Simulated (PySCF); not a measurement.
## A study: Trans-[Cu(NCS)2(OH)2]2- (C2H2CuN2O2S2, charge −2, doublet)

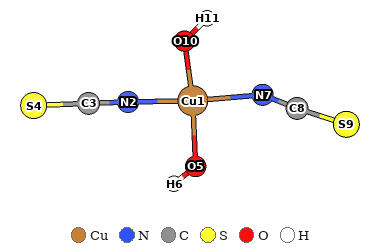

The molecule, with its atoms numbered as below. No frequency check shows the geometry to be a minimum.

Geometry (Å), atoms numbered from 1:

```
Cu1      0.0021    0.1308   -0.1763
N2      -1.8377   -0.0350   -0.8214
C3      -2.8692   -0.1004   -0.2562
S4      -4.3160   -0.2050    0.3778
O5       0.2153   -1.6405    0.3082
H6      -0.4079   -2.1728   -0.1936
N7       1.8617    0.3646   -0.7396
C8       2.8780    0.0719   -0.2203
S9       4.3116   -0.2589    0.3624
O10     -0.2301    1.7954    0.5845
H11      0.3148    2.4282    0.1087
```

### 1. Bonding charge

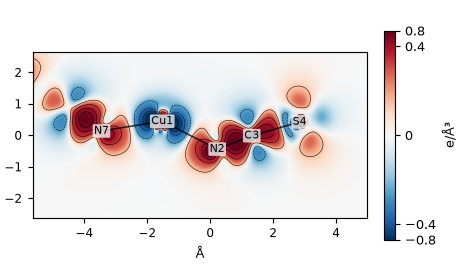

Deformation density (molecule less spherical, spin-averaged free atoms) in the plane of Cu1, N2, C3, S4 and N7; colour scale in e/Å³, logarithmic beyond ±0.1; red: gain, blue: loss.

PySCF calculation, ωB97X/def2-SVPD, gas phase; geometry: GFN2-xTB. This is a single-reference result, which may miss multireference character in this system. The stability of the open-shell solution wasn't checked. GFN2-xTB doesn't know the spin state, so this open-shell geometry is rough.

**Describe the bonding that the map shows.**

N2–C3: +0.84 e/Å³ at the bond critical point (bond length 1.18 Å). C3–S4: +0.01 e/Å³ at the bond critical point (bond length 1.58 Å); up to 0.6 Å beside the axis the gain reaches +0.54 e/Å³. Cu1–N7: −0.03 e/Å³ at the bond critical point (bond length 1.96 Å); up to 0.6 Å beside the axis the gain reaches +0.16 e/Å³. Cu1–N2: −0.04 e/Å³ at the bond critical point (bond length 1.96 Å); up to 0.6 Å beside the axis the gain reaches +0.17 e/Å³. In all, 4.0 electrons gather in the regions of gain relative to the promolecule of neutral atoms (this includes the anion's extra charge). A small or negative value marks a very polar bond, one between electron-rich atoms, whose free-atom densities already overlap strongly, a long bond to a heavier atom, or a closed-shell contact such as a hydrogen bond.

**Where do the Hirshfeld charges lie?**

The highest Hirshfeld charge is on Cu1 (+0.47 e), the lowest on O10 (−0.56 e).

### 2. Bond critical points

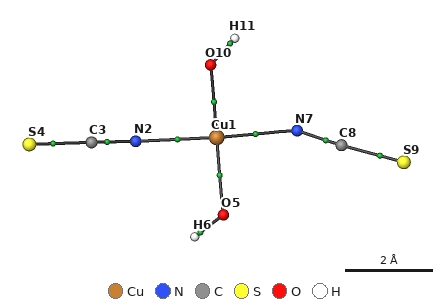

Molecular graph of the electron density (QTAIM): bond paths, bond critical points (green), ring points (magenta, if any); weak paths are dashed.

**How many critical points of each kind are there, and does the count close?**

11 nuclei, 10 bond, 0 ring and 0 cage critical points: 11 − 10 + 0 − 0 = 1, as the Poincaré–Hopf relation requires.

**Give the properties at the bond critical points.**

```json
{"bond": "N2–C3", "length (Å)": "1.178", "ρ (a.u.)": "0.450", "∇²ρ (a.u.)": "−0.31", "ε": "0.06", "H (a.u.)": "−0.849"}
{"bond": "N7–C8", "length (Å)": "1.178", "ρ (a.u.)": "0.450", "∇²ρ (a.u.)": "−0.32", "ε": "0.06", "H (a.u.)": "−0.849"}
{"bond": "O5–H6", "length (Å)": "0.961", "ρ (a.u.)": "0.361", "∇²ρ (a.u.)": "−2.03", "ε": "0.01", "H (a.u.)": "−0.590"}
{"bond": "O10–H11", "length (Å)": "0.961", "ρ (a.u.)": "0.361", "∇²ρ (a.u.)": "−2.02", "ε": "0.01", "H (a.u.)": "−0.588"}
{"bond": "C8–S9", "length (Å)": "1.582", "ρ (a.u.)": "0.228", "∇²ρ (a.u.)": "+0.63", "ε": "0.01", "H (a.u.)": "−0.246"}
{"bond": "C3–S4", "length (Å)": "1.583", "ρ (a.u.)": "0.227", "∇²ρ (a.u.)": "+0.63", "ε": "0.01", "H (a.u.)": "−0.246"}
{"bond": "Cu1–O10", "length (Å)": "1.845", "ρ (a.u.)": "0.108", "∇²ρ (a.u.)": "+0.76", "ε": "0.07", "H (a.u.)": "−0.002"}
{"bond": "Cu1–O5", "length (Å)": "1.849", "ρ (a.u.)": "0.107", "∇²ρ (a.u.)": "+0.75", "ε": "0.06", "H (a.u.)": "−0.002"}
{"bond": "Cu1–N2", "length (Å)": "1.957", "ρ (a.u.)": "0.083", "∇²ρ (a.u.)": "+0.51", "ε": "0.06", "H (a.u.)": "−0.003"}
{"bond": "Cu1–N7", "length (Å)": "1.957", "ρ (a.u.)": "0.083", "∇²ρ (a.u.)": "+0.50", "ε": "0.05", "H (a.u.)": "−0.003"}
```

**What kind of interaction is N7–C8?**

Shared-shell (covalent): ρ = 0.450, ∇²ρ = −0.32, H = −0.849 a.u.

### 3. Local ionisation energy

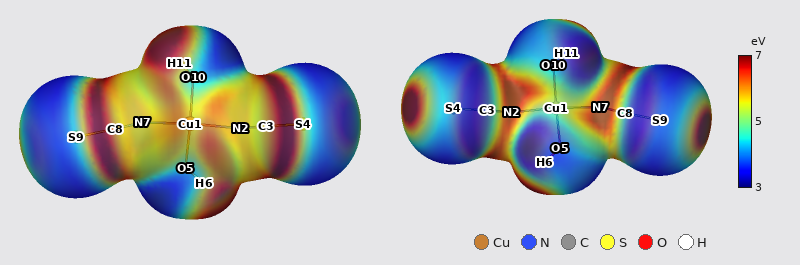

Average local ionisation energy on the surface of electron density 0.001 a.u. (back view left, front view right).

**Locate the minima of the map.**

The lowest value is 3.1 eV, off the O5–H6 bond (2.0 to 2.1 Å from its atoms). Further minima include 3.1 eV, off the O5–H6 bond (2.0 to 2.2 Å from its atoms); 3.1 eV, off the O10–H11 bond (2.0 Å from its atoms); 3.3 eV, 2.3 Å from S9. For comparison, the highest occupied orbital lies at −1.1 eV.

### 4. Spin density

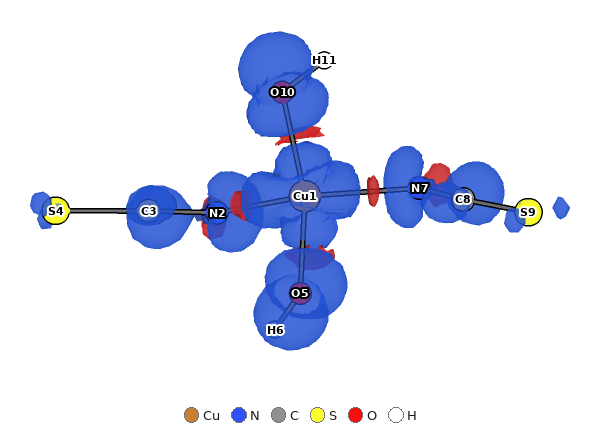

Spin density ρα − ρβ at ±0.01 e/Å³ (blue: excess α, red: excess β).

**How is the spin shared among the atoms?**

Hirshfeld spin populations: Cu1 +0.67, O5 +0.11 and O10 +0.10. ⟨S²⟩ = 0.76, as for a pure state. The picture also shows regions of β spin from spin polarisation; the Hirshfeld sums, whose atoms overlap, net them against the α spin of neighbours.

### 5. In an electric field

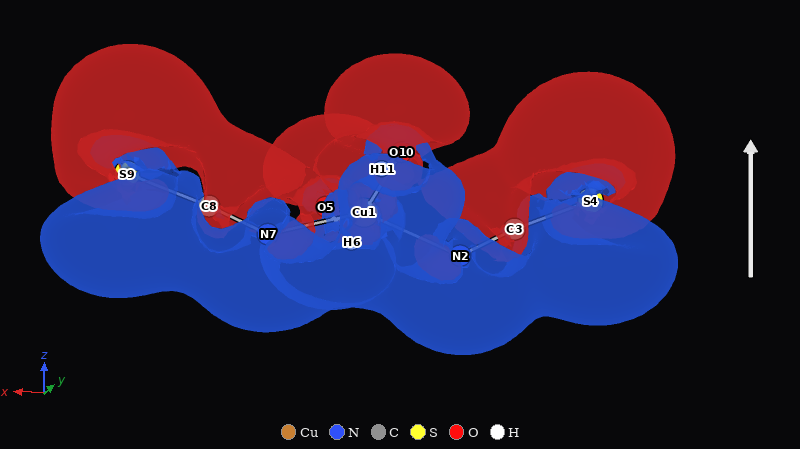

Change of the electron density in a uniform field of 0.10 V/Å along +z (arrow), surfaces at ±0.0003 e/Å³ (blue: gain, red: loss).

PySCF calculation, PBE0/def2-SVPD, gas phase; geometry: GFN2-xTB. This is a single-reference result, which may miss multireference character in this system. For an anion such functionals hold the outermost electrons too loosely, so the response is rough. The stability of the open-shell solution wasn't checked. GFN2-xTB doesn't know the spin state, so this open-shell geometry is rough.

**How large is the response?**

The induced dipole is 0.53 D (along the field); α along this axis, from the fields in both directions, is 104 bohr³ (15.4 Å³).

**Which atoms gain and lose the most charge?**

Electrons gather most on N2 (Hirshfeld charge changes by −0.005 e) and leave S4 most (+0.005 e); 0.048 electrons are displaced in all.

The PySCF runs shown took 4.3 min and 8.2 min on 1 thread of AMD EPYC (Zen 3), with other jobs on the host.
